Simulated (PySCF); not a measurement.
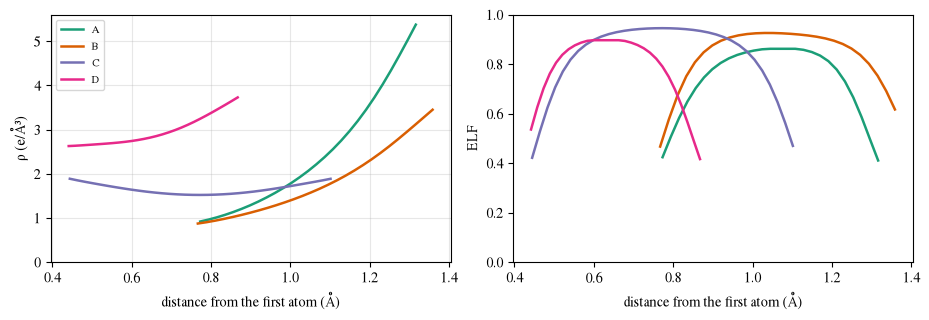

The picture shows: C₃H₉NOSi₂. Total electron density and ELF along straight lines between neighbouring atoms. The curves leave out the atomic cores.

Geometry: PBE0-D3(BJ)/def2-SVP.

Level of theory: PBE0/pcSseg-1, SCF density, gas phase, non-relativistic in PySCF.

```xyz
16

C     3.2014   -0.7146    0.4272
N     2.0637   -0.3185    0.8027
Si    0.6889   -0.1360   -0.2699
C    -0.8300   -0.9878    0.4593
C    -2.0453   -0.0602    0.2292
Si   -1.3896    1.7183    0.2664
O     0.1873    1.4585   -0.2585
H     4.0306   -0.8157    1.1530
H     3.4606   -0.9840   -0.6209
H     1.0565   -0.5416   -1.6648
H    -1.0000   -2.0046    0.0708
H    -0.6250   -1.0942    1.5389
H    -2.4735   -0.2328   -0.7734
H    -2.8564   -0.2478    0.9509
H    -2.0978    2.6404   -0.6679
H    -1.3900    2.3178    1.6347
```

**Which curve belongs to which contact (C–C, C–N, Si–N and Si–O)? The first atom named is at distance zero.**

Curve A: Si–O (1.67 Å): the density is about 1.1 e/Å³ at the midpoint; the ELF peaks at about 0.85 between the atoms; a polar covalent bond. Curve B: Si–N (1.75 Å): ρ at the midpoint is about 1.1 e/Å³; the ELF peaks at about 0.95 between the atoms, as expected for a shared but strongly polarised pair. Curve C: C–C (1.55 Å): the density is about 1.5 e/Å³ at the midpoint; the ELF peaks at about 0.95 between the atoms (localised, covalent bonding). Curve D: C–N (1.26 Å): ρ is about 2.8 e/Å³ halfway; the ELF peaks at about 0.90 between the atoms (a multiple bond).

The PBE0/pcSseg-1 NMR shielding run behind this (16 atoms in its input) needed 60 s of wall time on one thread of Arm Neoverse N1, with a peak memory of 0.85 GiB. The host was shared with other jobs.
